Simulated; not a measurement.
# PdC3: what a guessed cell relaxes into, part 2 of 2

Where does this trial cell of PdC3 go when cell and atoms are let free?

DFT PBE, scalar-relativistic, plane waves, PAW.

**4. Final relaxation**

The end of the coarse run is made exact in the group found at a tolerance of 0.06 Å and reduced to its primitive cell.

The input, input.yaml:

```yaml
crystal:
  lattice:
    - [-2.067502972, 2.067502972, 2.067502972]
    - [2.067502972, -2.067502972, 2.067502972]
    - [2.067502972, 2.067502972, -2.067502972]
  atoms:
    - { symbol: Pd, position: [0.0, 0.0, 0.0] }
    - { symbol: C, position: [0.0, 0.5, 0.5] }
    - { symbol: C, position: [0.5, 0.0, 0.5] }
    - { symbol: C, position: [0.5, 0.5, 0.0] }
basis:
  ecutwfc: 420
kpoints:
  mp_grid: { grid: [16, 16, 16] }
hamiltonian:
  xc: pbe
scf:
  occupations: { method: gaussian, width: 0.1 }
output:
  forces: true
  stress: true
  eigenvalues: true
  write_density: true
  write_potential: true
  elf: true
  volumetric_format: npy
relax:
  adjacent_minimum: "off"
  f_tol: 0.01
  max_steps: 80
  cell: { stress_tol: 0.05 }
```

Run with:

```console
$ dft run input.yaml --threads 1 --pin off --max-ram 2048MiB --backend cpu --events-out ev --progress --plain --runs-dir out
```

Output, shortened:

```text
Warning: RAYON_NUM_THREADS=1 ignored (pool sized by the plan → 1); use --threads N
[...]
Pseudopotentials: kind: paw
Pseudopotential: Pd, paw, valence charge 18, recommended cutoff 420 eV (normal), Pd.paw
Pseudopotential: C, paw, valence charge 4, recommended cutoff 420 eV (normal), C.paw
Functional definition: PBE
[...]
Crystal: 4 atoms, lattice volume = 35.351 Å³
Basis set: ecut = 420 eV, 675 PW (Γ), exchange–correlation on 48×48×48 points (8 copies of the dense FFT grid, shifted against one another)
Bands: 19, of which v1, the nominal top of the filled ones, is band 15 counted from 1 (14 counted from 0)
Symmetry: 48 space group operations
Space group: Im-3m (ITA 229), of the structure as read, at distance tolerance 3.3e-5 Å
k-points: 145 of 4096
[...]
SCF iter   1: F=—  HF=-7715.680135 eV  |F-HF|=—  |Δ(HF+E_count)|=         —  Δρ=5.87e-3  dr2=4.20e-3  ethr=1.77e-3  ⟨swp⟩=5.6  Hψ=11945  notcnv=0
[...]
  P = ⅓ Tr σ = 0.0382 GPa (0.382 kbar)
--- Band table (eV; the first three rows and the last of 145) ---
  k-point 0: bands = ["-71.2364", "-36.9492", "-36.9492", "-36.9492", "-1.2048", "6.6441", "6.6441", "10.2893", "10.2893", "10.2893", "10.5746", "10.5746", "10.5746", "13.7790", "13.7790", "13.7790", "14.8296", "14.8296", "22.1838"]
[...]
--- Relaxed structure (2 steps of the walk, 2 accepted, 1 SCFs on fresh bases) ---
  F+E_penalty+E_count = -7715.68314035 eV   max|allowed force component| = 4.075e-30 eV/Å   (the final SCF, on the basis selected at the relaxed cell)
  cell:  # Å, volume = 35.3692 Å³
    - [-2.0678632723453947, 2.0678632723453947, 2.0678632723453947]
    - [2.0678632723453947, -2.0678632723453947, 2.0678632723453947]
    - [2.0678632723453947, 2.0678632723453947, -2.0678632723453947]
  atoms:
    - { symbol: Pd, position: [-3.979902600960329e-38, 1.028141505248085e-37, 8.196704166263536e-38] }
    - { symbol: C, position: [-2.38592196914275e-36, 0.5, 0.5] }
    - { symbol: C, position: [0.5, -7.43778048328153e-36, 0.5] }
    - { symbol: C, position: [0.5, 0.5, -7.43778048328153e-36] }
```

Run time: 17 s. Hardware: 1 thread of Arm Neoverse V1, shared host; peak memory 0.37 GiB.

The steps of the relaxation:

| step | E - E(step 1) (eV/cell) | largest force component (eV/Å) | pressure (GPa) | volume (Å³) |
| --- | --- | --- | --- | --- |
| 1 | 0.0000 | 0.0000 | 0.16 | 35.35 |
| 2 | 0.0000 | 0.0000 | 0.04 | 35.37 |
| 3 | 0.0000 | 0.0000 | 0.04 | 35.37 |

Step 1 is the start. Step 3 repeats the geometry before it on a plane-wave basis chosen anew for that cell, so its energy need not be comparable with the rows above.

Lengths and angles in the start's conventional setting:

|  | before | after | change |
| --- | --- | --- | --- |
| a (Å) | 4.135 | 4.136 | 0.0 % |
| b (Å) | 4.135 | 4.136 | 0.0 % |
| c (Å) | 4.135 | 4.136 | 0.0 % |
| volume (Å³/atom) | 8.84 | 8.84 | +0.1 % |
| shortest distance (Å) | 2.068 | 2.068 | 0.0 % |
| space group (0.01 Å) | Im-3m | Im-3m | same |

The run keeps the 48 symmetry operations of the start, so it could not have lowered the symmetry.

The maps below are laid out on this run's own conventional cell (a, b, c = 4.136, 4.136, 4.136 Å).

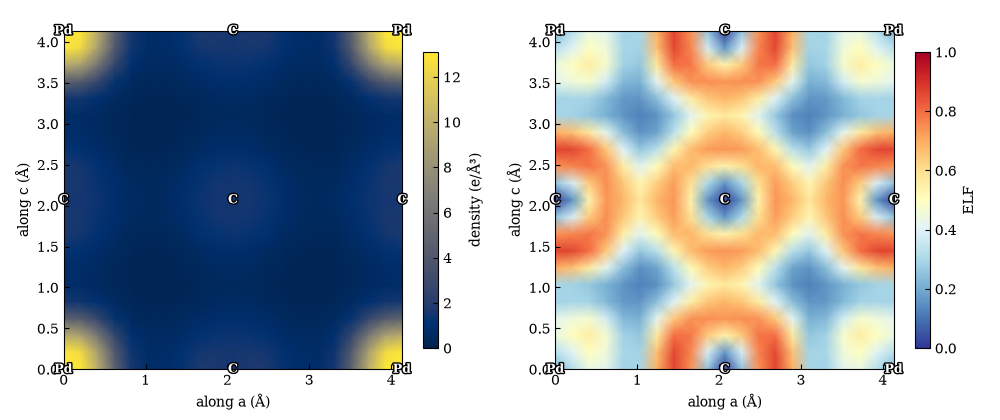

Density (left) and ELF (right) in a lattice plane of the grid's cell (edges 4.14 and 4.14 Å, at 0.000 of the third edge), which holds Pd and C. Only atoms in the plane are labelled. Both are smooth fields of the valence electrons: close to the nuclei they are not physical.

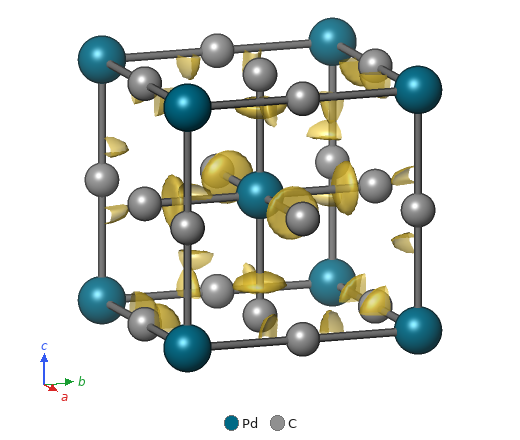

Surface of ELF = 0.80, drawn in one cell.

Maxima of ELF outside the ion cores: 0.86 in the shell around C, 0.6 Å from C.

**5. Changed: hubbard.sites [{species: Pd, l: d, u_eff: 5.0}], hubbard.double_counting amf**

The input, input.yaml:

```yaml
crystal:
  lattice:
    - [-2.0678632723, 2.0678632723, 2.0678632723]
    - [2.0678632723, -2.0678632723, 2.0678632723]
    - [2.0678632723, 2.0678632723, -2.0678632723]
  atoms:
    - { symbol: Pd, position: [0.0, 0.0, 0.0] }
    - { symbol: C, position: [0.0, 0.5, 0.5] }
    - { symbol: C, position: [0.5, 0.0, 0.5] }
    - { symbol: C, position: [0.5, 0.5, 0.0] }
basis:
  ecutwfc: 420
kpoints:
  mp_grid: { grid: [16, 16, 16] }
hamiltonian:
  xc: pbe
  hubbard: { sites: [{ species: Pd, l: d, u_eff: 5.0 }], double_counting: amf }
scf:
  occupations: { method: gaussian, width: 0.1 }
output:
  forces: true
  eigenvalues: true
  stress: true
```

Run with:

```console
$ dft run input.yaml --threads 1 --pin off --max-ram 2048MiB --backend cpu --events-out ev --progress --plain --runs-dir out
```

Output, shortened:

```text
Warning: RAYON_NUM_THREADS=1 ignored (pool sized by the plan → 1); use --threads N
Pd: projections on atomic orbitals take those of the free atom [Ar 3d10] 4s2 4p6 4d10, of charge +0.00 (hamiltonian.pseudopotentials.projection_atoms); the dataset's partial waves leave at most 1.0e-5 of an orbital's norm unspanned inside its sphere
C: projections on atomic orbitals take those of the free atom [He] 2s2 2p2, of charge +0.00 (hamiltonian.pseudopotentials.projection_atoms); the dataset's partial waves leave at most 3.7e-9 of an orbital's norm unspanned inside its sphere
[...]
[... 4 set-up lines as earlier in the session ...]
[...]
Crystal: 4 atoms, lattice volume = 35.369 Å³
[...]
SCF converged after 9 iterations
Free energy (F): -7716.071886 eV
[...]
E sigma→0 (E₀):  -7716.068485 eV
Entropy (-TS):   -0.006801 eV (-1.700 meV/atom)
Fermi energy:    14.623646 eV
[...]
DFT+U double counting: amf (around mean field; hamiltonian.hubbard.double_counting)
--- Forces (eV/Å), atoms counted from 1 ---
  atom   1  Pd    -0.00000000     0.00000000    -0.00000000
  atom   2  C      0.00000000    -0.00000000    -0.00000000
  atom   3  C      0.00000000     0.00000000     0.00000000
  atom   4  C      0.00000000    -0.00000000     0.00000000
[...]
--- Stress (GPa, compression-positive) ---
       -0.102340      -0.000000      -0.000000
       -0.000000      -0.102340      -0.000000
        0.000000       0.000000      -0.102340
  P = ⅓ Tr σ = -0.1023 GPa (-1.023 kbar)
--- Band table (eV; the first three rows and the last of 145) ---
  k-point 0: bands = ["-71.4927", "-37.1900", "-37.1900", "-37.1900", "-1.1700", "7.0058", "7.0058", "9.5879", "9.5879", "9.5879", "10.6301", "10.6301", "10.6301", "13.8079", "13.8079", "13.8079", "15.1524", "15.1524", "22.2526"]
[...]
Occupation matrices written to <dir>
```

Run time: 9.2 s. Hardware: 1 thread of Arm Neoverse V1, shared host; peak memory 0.39 GiB.

```
    run     ending                                         energy change  pressure (GPa)  gap (eV)  force (eV/Å)  cycles   time
 step 4  converged                                                     0             0.0      0.00          0.00       -   17 s
variant  converged  -97.2 meV/atom (U changed: no physical gain or loss)            -0.1      0.00          0.00       9  9.2 s
```

Changing the Hubbard U moves the energy by -97.2 meV/atom. The U term adds an energy of its own, so the shift says nothing about which run is better.

**6. Results**

This closing draws on all 2 parts. Changes of volume or cell count from the first structure of part 1.

| quantity | value |
| --- | --- |
| symmetry at the end (tolerance 0.05 Å) | space group Im-3m (No. 229) |
| conventional cell | a = 4.136 Å, b = 4.136 Å, c = 4.136 Å, α = 90.00°, β = 90.00°, γ = 90.00° |
| volume | 8.84 Å³/atom |
| energy over the elements | +2.50 eV/atom |
| gap on the mesh | none (metal) |

The space group Im-3m (No. 229) is kept, and the volume per atom shrinks by 27.9 % from the first guess. With a positive formation energy it can't be a ground state. No finished test with a distortion of lower symmetry is shown, so the end may be a saddle point.
